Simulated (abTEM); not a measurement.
# Simulated microscope pictures of CaTiO₃ along [001]

CaTiO₃ in the cubic space group Pm3̄m; a = 3.889 Å. Multislice simulation (abTEM) with 100 keV electrons focused to a probe of 18 mrad half-angle, through 16 Å of crystal along [001], averaged over 2 snapshots of vibrating atoms. The potential is that of free atoms plus the change by bonding from a PBE density from GPAW (a 550 eV cutoff and 5 × 5 × 5 k-points). The annular bright-field detector collects from 9 to 18 mrad. Symbols in the lower left quarter mark the atom columns.

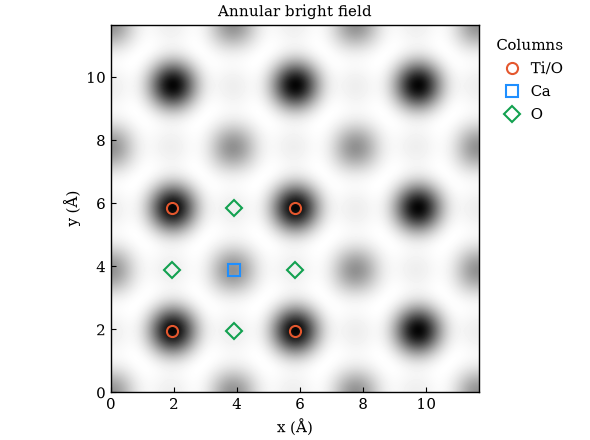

In the annular bright field atoms are dark: the Ti/O column lies about 22 % under the open gap and Ca about 10 %. O hardly shows in this way. In the length of one repeat the Ti/O column holds two atoms and the Ca column one.

Run time: 4.8 s on 1 thread of Arm Neoverse V2, shared host (abTEM, STEM image, CaTiO3).
